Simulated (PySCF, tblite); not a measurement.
# C₇H₃NO₂: vibronic structure

What do calculations give for the vibronic structure of C₇H₃NO₂ (`N#CC1=CC(=O)C=CC1=O`)?

Programs: tblite 0.8.0 and PySCF 2.14.0, with routines of our own; each step states its level. All values are computed. Atoms count from 0.

### 1 The system as given

13 atoms, charge 0, multiplicity 1; geometry from: force field or distance geometry start.

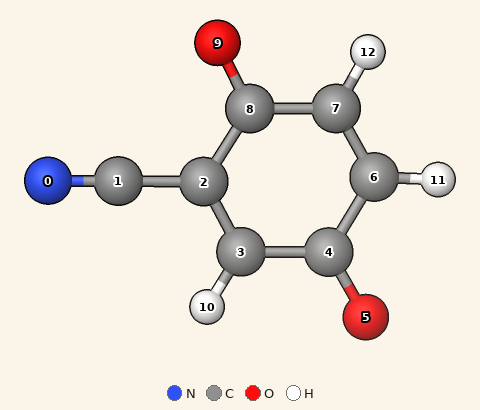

The starting geometry (nitrogen blue, carbon grey, oxygen red, hydrogen white).

### 2 Optimising the geometry with GFN2-xTB

Job settings and geometry (Å):

```
{"job": {"kind": "relax", "xc": "GFN2-xTB", "basis": "xTB"}, "charge": 0, "multiplicity": 1}
N      3.706600     0.131900     0.335300
C      2.527000     0.100000     0.229300
C      1.093900     0.060600     0.107900
C      0.398000     1.224500     0.157800
C     -1.073300     1.179500     0.036600
O     -1.760600     2.255900     0.080200
C     -1.764400    -0.104800    -0.176000
C     -1.058700    -1.238800    -0.226700
C      0.390200    -1.191500    -0.092400
O      0.997900    -2.280200    -0.150600
H      0.914500     2.168500     0.314200
H     -2.839200    -0.097200    -0.266100
H     -1.536400    -2.207800    -0.367000
```

Started as:

```sh
> OMP_NUM_THREADS=1 python excited_run.py task.json out
```

One launch serves the whole session: the jobs run in the order shown.

What it wrote:

```text
step      E/eV     max force
  0    -746.63160    4.609
  1    -746.35999   14.293
  2    -746.86068    3.909
  3    -746.85409    3.319
  4    -746.99458    0.639
  5    -747.00903    0.424
  6    -747.02346    0.639
  7    -747.03888    0.523
  8    -747.04203    0.215
  9    -747.04272    0.095
 10    -747.04308    0.073
 11    -747.04329    0.044
 12    -747.04338    0.021
 13    -747.04343    0.022
 14    -747.04348    0.025
 15    -747.04353    0.016
 16    -747.04356    0.016
 17    -747.04358    0.013
 18    -747.04360    0.013
 19    -747.04362    0.013
 20    -747.04365    0.015
 21    -747.04368    0.016
 22    -747.04370    0.013
 23    -747.04373    0.011
 24    -747.04374    0.011
 25    -747.04375    0.010
 26    -747.04376    0.008
```

The steps of the relaxation: (the energy doesn't fall at every step)

```
step  energy from step 0 (eV)  largest force (eV/Å)
   0                   0.0000                4.6093
   1                   0.2716               14.2925
   2                  -0.2291                3.9092
   3                  -0.2225                3.3188
   4                  -0.3630                0.6391
   5                  -0.3774                0.4236
   6                  -0.3919                0.6394
   7                  -0.4073                0.5230
   8                  -0.4104                0.2151
   9                  -0.4111                0.0949
  10                  -0.4115                0.0735
  11                  -0.4117                0.0442
  12                  -0.4118                0.0211
  13                  -0.4118                0.0220
  14                  -0.4119                0.0253
  15                  -0.4119                0.0156
  16                  -0.4120                0.0157
  17                  -0.4120                0.0132
  18                  -0.4120                0.0126
  19                  -0.4120                0.0126
  20                  -0.4120                0.0152
  21                  -0.4121                0.0164
  22                  -0.4121                0.0135
  23                  -0.4121                0.0114
  24                  -0.4121                0.0114
  25                  -0.4121                0.0100
  26                  -0.4122                0.0081
```

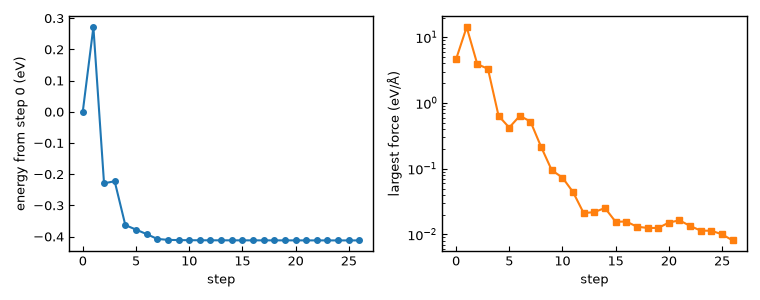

Energy and largest force along the relaxation.

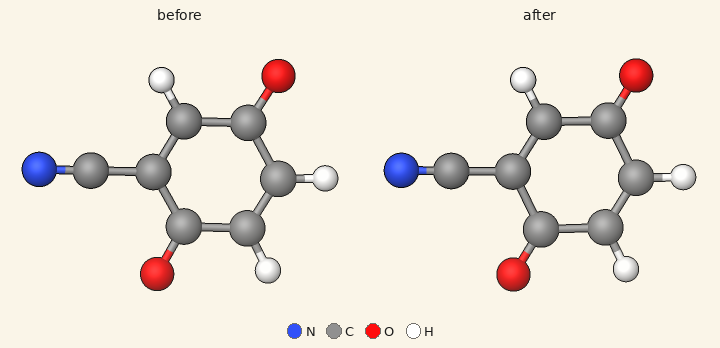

Before and after, at one scale.

Close pairs (by a distance rule), those that changed most:

```
  bond  before (Å)  after (Å)  change (Å)
 C4–O5       1.278      1.213      -0.065
 C2–C8       1.450      1.496      +0.046
 N0–C1       1.185      1.145      -0.040
 C8–O9       1.248      1.209      -0.039
 C1–C2       1.439      1.417      -0.022
 C7–C8       1.456      1.475      +0.019
 C2–C3       1.357      1.345      -0.012
C7–H12       1.089      1.081      -0.008
```

The final coordinates are the input of the step that follows.

### 3 Infrared spectrum with GFN2-xTB

Job settings and geometry (Å):

```
{"job": {"kind": "ir", "xc": "GFN2-xTB", "basis": "xTB"}, "charge": 0, "multiplicity": 1}
N      3.635075     0.104819     0.328138
C      2.494739     0.085087     0.227080
C      1.083090     0.067810     0.102166
C      0.372080     1.208228     0.160142
C     -1.097155     1.228802     0.031882
O     -1.731754     2.261221     0.085429
C     -1.738390    -0.086141    -0.164428
C     -1.037921    -1.220956    -0.222595
C      0.430901    -1.264023    -0.095325
O      1.059374    -2.296016    -0.146777
H      0.855264     2.165921     0.303629
H     -2.815161    -0.073575    -0.259879
H     -1.514531    -2.180690    -0.367189
```

What it wrote:

```text
mode    cm-1     km/mol
  1      48.6      8.59
  2     112.4     11.76
  3     126.5      4.30
  4     205.1      1.75
  5     302.7      1.55
  6     349.6      7.98
  7     412.2     17.49
  8     423.0      1.78
  9     442.6      1.71
 10     491.4      3.59
 11     592.4      1.63
 12     598.1      1.22
 13     677.0      2.81
 14     740.0      0.03
 15     783.2      1.51
 16     805.3     13.23
 17     884.2     11.03
 18     886.4     56.28
 19     945.0      0.01
 20    1059.1     44.41
 21    1131.3     23.04
 22    1168.2      1.27
 23    1227.9     95.55
 24    1272.0     64.93
 25    1306.4      3.50
 26    1613.6     17.76
 27    1653.6      4.62
 28    1688.9    137.00
 29    1701.9    398.08
 30    2369.5     76.71
 31    3073.1      2.80
 32    3074.7      1.06
 33    3088.0      7.30
```

Which atoms move in the most intense modes:

```
cm⁻¹  km/mol                                atoms
 886    56.3           H10 45 %, C3 16 %, C4 10 %
1059    44.4  C8 29 %, H11 23 %, C7 19 %, C2 12 %
1131    23.0          H12 32 %, C2 23 %, H11 15 %
1228    95.5           C4 38 %, H11 23 %, C3 14 %
1272    64.9           C2 33 %, H10 33 %, C8 20 %
1689   137.0                     C4 51 %, O5 34 %
1702   398.1                     C8 54 %, O9 35 %
2370    76.7                     C1 60 %, N0 40 %
```

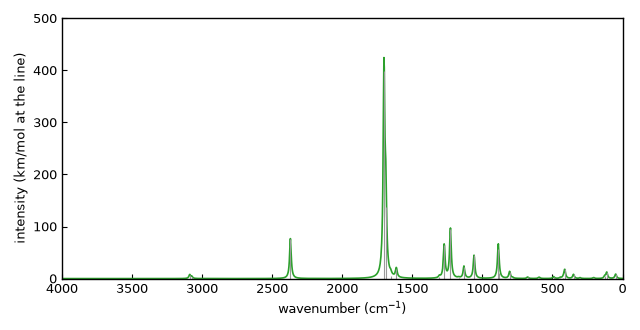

The infrared spectrum from these modes, unscaled. Lines are broadened to a width of 14 cm⁻¹ (Lorentzian).

### 4 Vibronic structure: TDA HF/def2-SVP

Settings changed since step 3:

```diff
@@ -1,2 +1,2 @@
-{"job": {"kind": "ir", "xc": "GFN2-xTB", "basis": "xTB"}, "charge": 0, "multiplicity": 1}
+{"job": {"kind": "vib", "xc": "HF", "basis": "def2-SVP", "tda": true}, "charge": 0, "multiplicity": 1}
 N      3.635075     0.104819     0.328138
```

With the program's defaults for keys left out, this is: TDA HF/def2-SVP vertical-gradient vibronic structure (displaced harmonic oscillators, Condon), gas phase.

What it wrote:

```text
final grid: 59160 points
cycle   1  E = -470.1874323038  dE =  2.964e+00  |g| = 1.233e+00  |ddm| = 4.501e+00
cycle   2  E = -470.2947572834  dE = -1.073e-01  |g| = 1.200e+00  |ddm| = 2.693e+00
cycle   3  E = -470.5814646205  dE = -2.867e-01  |g| = 1.083e-01  |ddm| = 1.653e+00
cycle   4  E = -470.5868477866  dE = -5.383e-03  |g| = 4.125e-02  |ddm| = 2.841e-01
cycle   5  E = -470.5874562693  dE = -6.085e-04  |g| = 2.024e-02  |ddm| = 9.983e-02
cycle   6  E = -470.5875897387  dE = -1.335e-04  |g| = 8.521e-03  |ddm| = 4.567e-02
cycle   7  E = -470.5876318394  dE = -4.210e-05  |g| = 3.080e-03  |ddm| = 3.286e-02
cycle   8  E = -470.5876366347  dE = -4.795e-06  |g| = 8.849e-04  |ddm| = 1.035e-02
cycle   9  E = -470.5876371731  dE = -5.384e-07  |g| = 2.651e-04  |ddm| = 2.928e-03
cycle  10  E = -470.5876372180  dE = -4.485e-08  |g| = 1.103e-04  |ddm| = 6.458e-04
cycle  11  E = -470.5876372295  dE = -1.153e-08  |g| = 6.491e-05  |ddm| = 2.294e-04
cycle  12  E = -470.5876372345  dE = -4.979e-09  |g| = 3.478e-05  |ddm| = 1.662e-04
cycle  13  E = -470.5876372363  dE = -1.815e-09  |g| = 1.275e-05  |ddm| = 1.292e-04
cycle  14  E = -470.5876372364  dE = -1.572e-10  |g| = 5.074e-06  |ddm| = 3.994e-05
converged SCF energy = -470.5876372364

Singlet excitations (eV, f): 3.954 (0.0000)  4.249 (0.0000)  5.167 (0.0193)  6.427 (1.0505)  6.566 (0.0000)  7.438 (0.0276)

State S1  3.9538 eV  f = 0.00001  H-2->L 0.63, H-3->L 0.12
  relaxed dipole 5.946 D, largest gradient of the excitation energy 0.0584 Eh/bohr
  mode    cm-1        S   lambda/meV  Raman
   28   1688.9    0.4167      87.3   1.000
   27   1653.6    0.0538      11.0   0.124
    7    412.2    0.2059      10.5   0.029
    8    423.0    0.1579       8.3   0.024
    6    349.6    0.1868       8.1   0.019
   26   1613.6    0.0317       6.3   0.069
   21   1131.3    0.0331       4.6   0.036
   13    677.0    0.0493       4.1   0.019
   17    884.2    0.0346       3.8   0.023
   24   1272.0    0.0236       3.7   0.032
   25   1306.4    0.0210       3.4   0.030
   22   1168.2    0.0100       1.4   0.011
  reorganisation energy 0.1558 eV, total S 1.318, 0-0 3.7980 eV
  absorption maximum 3.800 eV, width 0.242 eV

State S4  6.4274 eV  f = 1.05053  H-1->L 0.80, H->L 0.13
  relaxed dipole 4.673 D, largest gradient of the excitation energy 0.0628 Eh/bohr
  mode    cm-1        S   lambda/meV  Raman
   27   1653.6    1.0725     219.9   1.000
   28   1688.9    0.2576      53.9   0.251
   26   1613.6    0.2654      53.1   0.236
    7    412.2    0.6913      35.3   0.040
   30   2369.5    0.0459      13.5   0.088
   21   1131.3    0.0908      12.7   0.040
   24   1272.0    0.0704      11.1   0.039
   29   1701.9    0.0371       7.8   0.037
   20   1059.1    0.0545       7.2   0.021
    8    423.0    0.1168       6.1   0.007
   17    884.2    0.0375       4.1   0.010
   22   1168.2    0.0262       3.8   0.012
  reorganisation energy 0.4443 eV, total S 3.092, 0-0 5.9830 eV
  absorption maximum 6.395 eV, width 0.634 eV

State S6  7.4382 eV  f = 0.02762  H->L+1 0.35, H-5->L 0.20
  relaxed dipole 1.460 D, largest gradient of the excitation energy 0.2469 Eh/bohr
  mode    cm-1        S   lambda/meV  Raman
   30   2369.5    1.9227     564.9   1.000
   27   1653.6    0.2076      42.6   0.053
   26   1613.6    0.2055      41.1   0.050
   10    491.4    0.2188      13.3   0.005
   20   1059.1    0.0622       8.2   0.006
   17    884.2    0.0655       7.2   0.005
   23   1227.9    0.0375       5.7   0.005
   29   1701.9    0.0185       3.9   0.005
   22   1168.2    0.0239       3.5   0.003
   24   1272.0    0.0164       2.6   0.002
   21   1131.3    0.0173       2.4   0.002
    8    423.0    0.0433       2.3   0.001
  reorganisation energy 0.7026 eV, total S 2.978, 0-0 6.7356 eV
  absorption maximum 7.324 eV, width 0.626 eV

State T1  2.3949 eV  f = 0.00000  H-1->L 0.38, H->L 0.31, H->L+1 0.16
  relaxed dipole 3.531 D, largest gradient of the excitation energy 0.1143 Eh/bohr
  mode    cm-1        S   lambda/meV  Raman
   26   1613.6    1.5473     309.6   1.000
   27   1653.6    1.0922     223.9   0.741
   28   1688.9    0.2404      50.3   0.170
    7    412.2    0.2564      13.1   0.011
   21   1131.3    0.0911      12.8   0.029
   17    884.2    0.1008      11.1   0.020
   24   1272.0    0.0561       8.8   0.023
   29   1701.9    0.0385       8.1   0.028
   30   2369.5    0.0259       7.6   0.036
   22   1168.2    0.0506       7.3   0.017
    6    349.6    0.1023       4.4   0.003
   12    598.1    0.0505       3.7   0.004
  reorganisation energy 0.6701 eV, total S 3.827, 0-0 1.7248 eV
  absorption maximum 2.335 eV, width 0.826 eV
```

Run time: 21 s. Hardware: 1 thread of Arm Neoverse V2, shared host; peak memory 0.69 GiB.

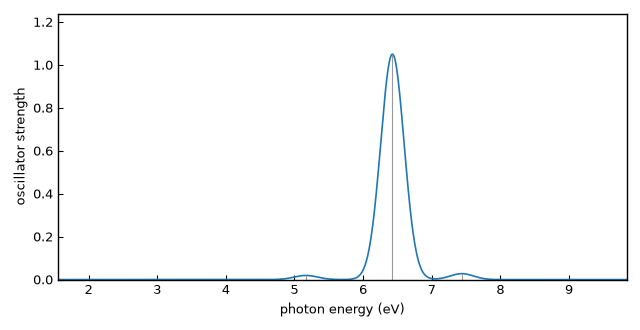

Absorption lines of the singlets. Lines are broadened to a width of 0.40 eV (Gaussian).

Orbitals, density, ELF and potential are computed afterwards from the orbital file.

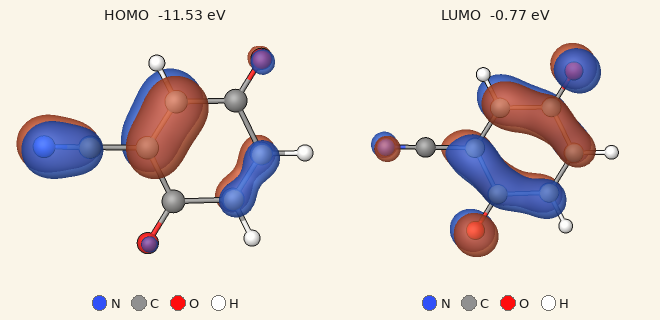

HF/def2-SVP orbitals near the gap, drawn at the value that encloses 70 % of each; the two colours are the two signs.

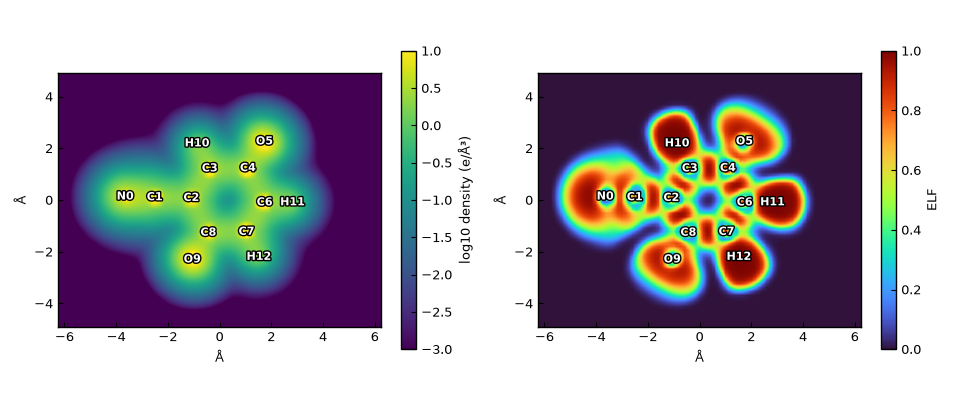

Density (left) and ELF (right) in a plane through or near 13 of the atoms.

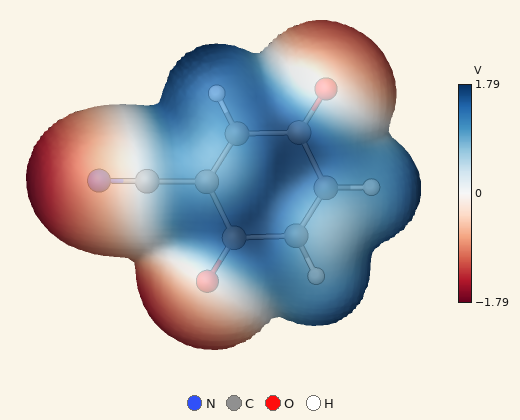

Electrostatic potential on the surface of density 0.002 e/bohr³; red is low, blue high. It runs from -1.63 V near N0 to 1.79 V near C4.

### 5 Vibronic structure: TDA HF/def2-SVP

Settings changed since step 4:

```diff
@@ -1,2 +1,2 @@
-{"job": {"kind": "vib", "xc": "HF", "basis": "def2-SVP", "tda": true}, "charge": 0, "multiplicity": 1}
+{"job": {"kind": "vib", "xc": "HF", "basis": "def2-SVP", "tda": true, "grid": 3}, "charge": 0, "multiplicity": 1}
 N      3.635075     0.104819     0.328138
```

Method: TDA HF/def2-SVP vertical-gradient vibronic structure (displaced harmonic oscillators, Condon), gas phase.

What it wrote:

```text
final grid: 170320 points
cycle   1  E = -470.1874323038  dE =  2.964e+00  |g| = 1.233e+00  |ddm| = 4.501e+00
cycle   2  E = -470.2947572834  dE = -1.073e-01  |g| = 1.200e+00  |ddm| = 2.693e+00
cycle   3  E = -470.5814646205  dE = -2.867e-01  |g| = 1.083e-01  |ddm| = 1.653e+00
cycle   4  E = -470.5868477866  dE = -5.383e-03  |g| = 4.125e-02  |ddm| = 2.841e-01
cycle   5  E = -470.5874562693  dE = -6.085e-04  |g| = 2.024e-02  |ddm| = 9.983e-02
cycle   6  E = -470.5875897387  dE = -1.335e-04  |g| = 8.521e-03  |ddm| = 4.567e-02
cycle   7  E = -470.5876318394  dE = -4.210e-05  |g| = 3.080e-03  |ddm| = 3.286e-02
cycle   8  E = -470.5876366347  dE = -4.795e-06  |g| = 8.849e-04  |ddm| = 1.035e-02
cycle   9  E = -470.5876371731  dE = -5.384e-07  |g| = 2.651e-04  |ddm| = 2.928e-03
cycle  10  E = -470.5876372180  dE = -4.485e-08  |g| = 1.103e-04  |ddm| = 6.458e-04
cycle  11  E = -470.5876372295  dE = -1.153e-08  |g| = 6.491e-05  |ddm| = 2.294e-04
cycle  12  E = -470.5876372345  dE = -4.979e-09  |g| = 3.478e-05  |ddm| = 1.662e-04
cycle  13  E = -470.5876372363  dE = -1.815e-09  |g| = 1.275e-05  |ddm| = 1.292e-04
cycle  14  E = -470.5876372364  dE = -1.572e-10  |g| = 5.074e-06  |ddm| = 3.994e-05
converged SCF energy = -470.5876372364

Singlet excitations (eV, f): 3.954 (0.0000)  4.249 (0.0000)  5.167 (0.0193)  6.427 (1.0505)  6.566 (0.0000)  7.438 (0.0276)

State S1  3.9538 eV  f = 0.00001  H-2->L 0.63, H-3->L 0.12
  relaxed dipole 5.946 D, largest gradient of the excitation energy 0.0584 Eh/bohr
  mode    cm-1        S   lambda/meV  Raman
   28   1688.9    0.4167      87.3   1.000
   27   1653.6    0.0538      11.0   0.124
    7    412.2    0.2059      10.5   0.029
    8    423.0    0.1579       8.3   0.024
    6    349.6    0.1868       8.1   0.019
   26   1613.6    0.0317       6.3   0.069
   21   1131.3    0.0331       4.6   0.036
   13    677.0    0.0493       4.1   0.019
   17    884.2    0.0346       3.8   0.023
   24   1272.0    0.0236       3.7   0.032
   25   1306.4    0.0210       3.4   0.030
   22   1168.2    0.0100       1.4   0.011
  reorganisation energy 0.1558 eV, total S 1.318, 0-0 3.7980 eV
  absorption maximum 3.800 eV, width 0.242 eV

State S4  6.4274 eV  f = 1.05053  H-1->L 0.80, H->L 0.13
  relaxed dipole 4.673 D, largest gradient of the excitation energy 0.0628 Eh/bohr
  mode    cm-1        S   lambda/meV  Raman
   27   1653.6    1.0725     219.9   1.000
   28   1688.9    0.2576      53.9   0.251
   26   1613.6    0.2654      53.1   0.236
    7    412.2    0.6913      35.3   0.040
   30   2369.5    0.0459      13.5   0.088
   21   1131.3    0.0908      12.7   0.040
   24   1272.0    0.0704      11.1   0.039
   29   1701.9    0.0371       7.8   0.037
   20   1059.1    0.0545       7.2   0.021
    8    423.0    0.1168       6.1   0.007
   17    884.2    0.0375       4.1   0.010
   22   1168.2    0.0262       3.8   0.012
  reorganisation energy 0.4443 eV, total S 3.092, 0-0 5.9830 eV
  absorption maximum 6.395 eV, width 0.634 eV

State S6  7.4382 eV  f = 0.02762  H->L+1 0.35, H-5->L 0.20
  relaxed dipole 1.460 D, largest gradient of the excitation energy 0.2469 Eh/bohr
  mode    cm-1        S   lambda/meV  Raman
   30   2369.5    1.9227     564.9   1.000
   27   1653.6    0.2076      42.6   0.053
   26   1613.6    0.2055      41.1   0.050
   10    491.4    0.2188      13.3   0.005
   20   1059.1    0.0622       8.2   0.006
   17    884.2    0.0655       7.2   0.005
   23   1227.9    0.0375       5.7   0.005
   29   1701.9    0.0185       3.9   0.005
   22   1168.2    0.0239       3.5   0.003
   24   1272.0    0.0164       2.6   0.002
   21   1131.3    0.0173       2.4   0.002
    8    423.0    0.0433       2.3   0.001
  reorganisation energy 0.7026 eV, total S 2.978, 0-0 6.7356 eV
  absorption maximum 7.324 eV, width 0.626 eV

State T1  2.3949 eV  f = 0.00000  H-1->L 0.38, H->L 0.31, H->L+1 0.16
  relaxed dipole 3.531 D, largest gradient of the excitation energy 0.1143 Eh/bohr
  mode    cm-1        S   lambda/meV  Raman
   26   1613.6    1.5473     309.6   1.000
   27   1653.6    1.0922     223.9   0.741
   28   1688.9    0.2404      50.3   0.170
    7    412.2    0.2564      13.1   0.011
   21   1131.3    0.0911      12.8   0.029
   17    884.2    0.1008      11.1   0.020
   24   1272.0    0.0561       8.8   0.023
   29   1701.9    0.0385       8.1   0.028
   30   2369.5    0.0259       7.6   0.036
   22   1168.2    0.0506       7.3   0.017
    6    349.6    0.1023       4.4   0.003
   12    598.1    0.0505       3.7   0.004
  reorganisation energy 0.6701 eV, total S 3.827, 0-0 1.7248 eV
  absorption maximum 2.335 eV, width 0.826 eV
```

It took 14 s on 1 thread of Arm Neoverse V2, shared host; peak memory 0.82 GiB.

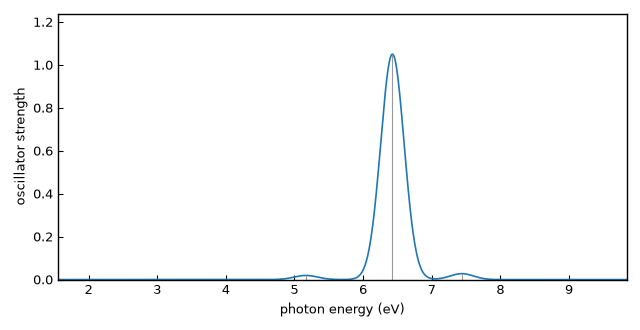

Absorption lines of the singlets. Lines are broadened to a width of 0.40 eV (Gaussian).

### 6 Results

| quantity | value |
| --- | --- |
| strongest single infrared mode (GFN2-xTB) | 1702 cm⁻¹, 398 km/mol |
| zero-point energy (GFN2-xTB) | 50.4 kcal/mol |
| S1: vertical, reorganisation, 0-0, total S (step 4, TDA HF/def2-SVP, modes from GFN2-xTB) | 3.95, 0.16, 3.80 eV; 1.3 |
| S4: vertical, reorganisation, 0-0, total S (step 4, TDA HF/def2-SVP, modes from GFN2-xTB) | 6.43, 0.44, 5.98 eV; 3.1 |
| S6: vertical, reorganisation, 0-0, total S (step 4, TDA HF/def2-SVP, modes from GFN2-xTB) | 7.44, 0.70, 6.74 eV; 3.0 |
| surface potential, least and greatest | -1.63 V and 1.79 V |
| S1: vertical, reorganisation, 0-0, total S (step 5, TDA HF/def2-SVP, modes from GFN2-xTB) | 3.95, 0.16, 3.80 eV; 1.3 |
| S4: vertical, reorganisation, 0-0, total S (step 5, TDA HF/def2-SVP, modes from GFN2-xTB) | 6.43, 0.44, 5.98 eV; 3.1 |
| S6: vertical, reorganisation, 0-0, total S (step 5, TDA HF/def2-SVP, modes from GFN2-xTB) | 7.44, 0.70, 6.74 eV; 3.0 |

**Reading.** No mode is imaginary among the 33: a minimum at this level. The strongest single mode, at 1702 cm⁻¹, moves mainly C8 and O9. Unscaled tight-binding wavenumbers are off by several per cent, some by more. Its intensities can rank the bands wrongly. The vibronic model keeps the ground-state modes (from xTB) and shifts them along the gradient alone, so it can miss much of the relaxation that a full optimisation finds. By nearest atom (HF/def2-SVP), the HOMO sits on C2, C3 about 25 % each; N0 21 % and the LUMO on O5, O9 about 14 % each; C2, C3, C4 about 13 % each.
